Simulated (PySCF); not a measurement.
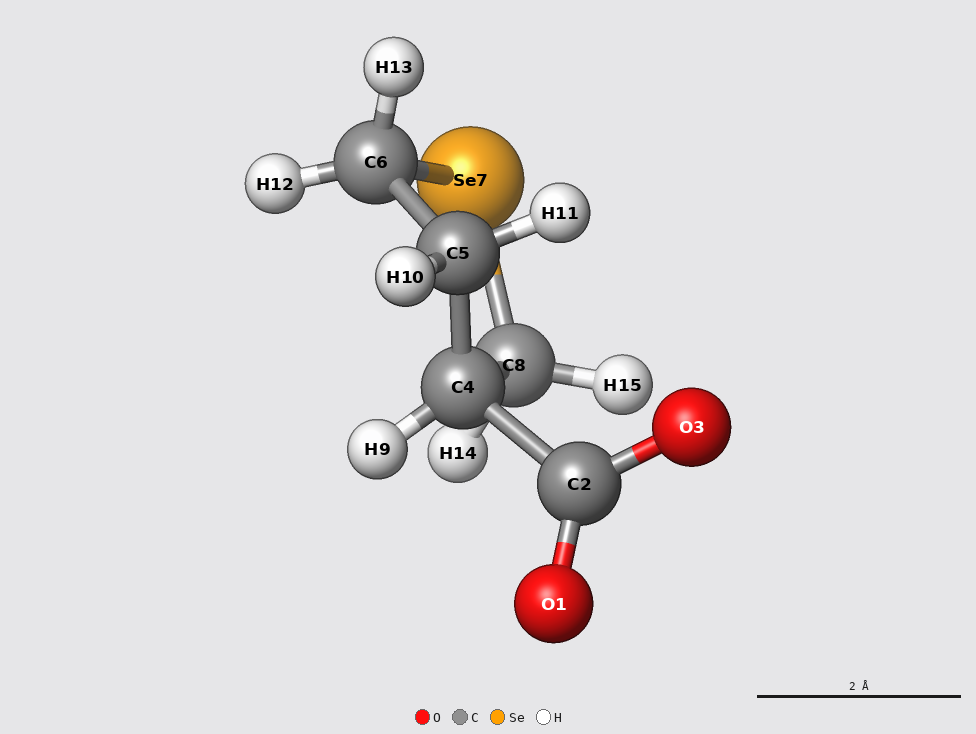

Orthographic view with a scale bar. State: charge −1, singlet. Geometry: a frame of a GFN2-xTB molecular-dynamics simulation, not a minimum.

Reconstruct the coordinates (Å) as seen: x to the right, y up, z towards the viewer, origin at the mean of the atomic positions.

```xyz
15
C5H7O2Se
O    0.73  -2.74   1.15
C    0.98  -1.56   0.87
O    2.09  -1.00   1.10
C   -0.17  -0.61   0.13
C   -0.22   0.72   0.75
C   -1.03   1.62  -0.21
Se  -0.09   1.44  -1.91
C    0.33  -0.39  -1.31
H   -1.01  -1.22   0.28
H   -0.73   0.49   1.64
H    0.79   1.12   0.80
H   -2.02   1.41  -0.36
H   -0.85   2.56   0.20
H   -0.22  -1.25  -1.86
H    1.41  -0.58  -1.26
```

Timing: the PBE0/pcSseg-1 NMR shielding run behind this (15 atoms in its input) took 95 s of wall time on one thread (processor not recorded).
